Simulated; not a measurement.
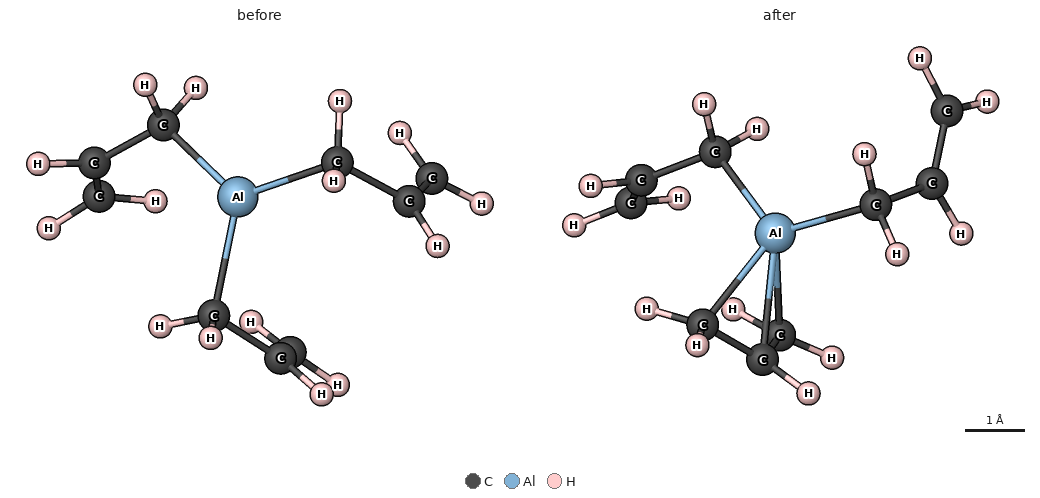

The structure of C₉H₁₅Al (coarse preliminary run) before (left) and after (right) a relaxation, at one scale.

A ball-and-stick model, seen at a tilt.

The start comes from a force field.

Computed with RKS PBE-D4/def2-SVP.

Input
```yaml
crystal:
  periodic: [false, false, false]
  atoms:
    - {symbol: C, position_ang: [-0.198200, -2.926100, -1.450000]}
    - {symbol: C, position_ang: [0.542800, -2.057600, -2.150900]}
    - {symbol: C, position_ang: [1.447700, -1.102900, -1.474700]}
    - {symbol: Al, position_ang: [0.576600, 0.495900, -0.748000]}
    - {symbol: C, position_ang: [-1.483000, 0.613700, -0.937800]}
    - {symbol: C, position_ang: [-2.137700, 0.734300, 0.425900]}
    - {symbol: C, position_ang: [-2.231300, -0.342100, 1.232300]}
    - {symbol: C, position_ang: [1.535000, 1.902400, 0.270900]}
    - {symbol: C, position_ang: [0.955800, 2.041100, 1.710900]}
    - {symbol: C, position_ang: [1.195500, 1.110400, 2.635900]}
    - {symbol: H, position_ang: [-0.920000, -3.560100, -1.966000]}
    - {symbol: H, position_ang: [-0.221500, -2.876700, -0.359300]}
    - {symbol: H, position_ang: [0.475100, -2.052300, -3.251200]}
    - {symbol: H, position_ang: [2.201400, -0.718500, -2.174400]}
    - {symbol: H, position_ang: [2.019400, -1.634600, -0.634000]}
    - {symbol: H, position_ang: [-1.878300, -0.214700, -1.464400]}
    - {symbol: H, position_ang: [-1.689900, 1.572100, -1.498300]}
    - {symbol: H, position_ang: [-2.541000, 1.694400, 0.770100]}
    - {symbol: H, position_ang: [-2.733600, -0.252200, 2.204800]}
    - {symbol: H, position_ang: [-1.922500, -1.296300, 0.940200]}
    - {symbol: H, position_ang: [2.554000, 1.647000, 0.291600]}
    - {symbol: H, position_ang: [1.388600, 2.811000, -0.278500]}
    - {symbol: H, position_ang: [0.376500, 2.925900, 1.877100]}
    - {symbol: H, position_ang: [1.788100, 0.241100, 2.387100]}
    - {symbol: H, position_ang: [0.827400, 1.220700, 3.621100]}
basis:
  gaussian: {orbitals: def2-SVP}
hamiltonian: {xc: pbe, dispersion: d4}
relax: {f_tol: 0.03, max_steps: 200}
```

Command:
```bash
dft run in.yaml --threads 4 --pin off --events-out ev --progress --plain --max-ram 46080MiB --backend cuda --devices 0, --max-vram 37GiB
```

**Describe what moved and what it gained.**

The largest move after the best rigid fit is that of H25, 1.77 Å. Largest moves by element: H 1.77 Å, C 1.17 Å, Al 0.71 Å. Some distances before and after: Al4–C7 3.537 → 2.258 Å, Al4–C6 2.967 → 2.171 Å, C5–C6 1.518 → 1.439 Å, C8–C9 1.558 → 1.494 Å. New bonds form: Al4–C7 (3.54 → 2.26 Å). Bond angles that change, for instance: Al4–C5–C6 110.6° → 72.6°, Al4–C5–H17 106.0° → 126.3°, Al4–C5–H16 111.9° → 100.2°. Among other motions, groups turn about C8–C9 by about 25°, C2–C3 by about 20°. After 24 accepted moves (25 points after the start) the energy has fallen by 23.9 kcal/mol. Largest force component: 2.7 eV/Å at the start, 0.015 eV/Å at the end. The line search rejected the trial step at point 12 of the run, counted from 0. The run took about 40 s of wall time on a shared GPU.

Hardware: one NVIDIA H100 GPU, with 4 threads of AMD EPYC 7R13. The host and GPU were shared, and the program was a development build.
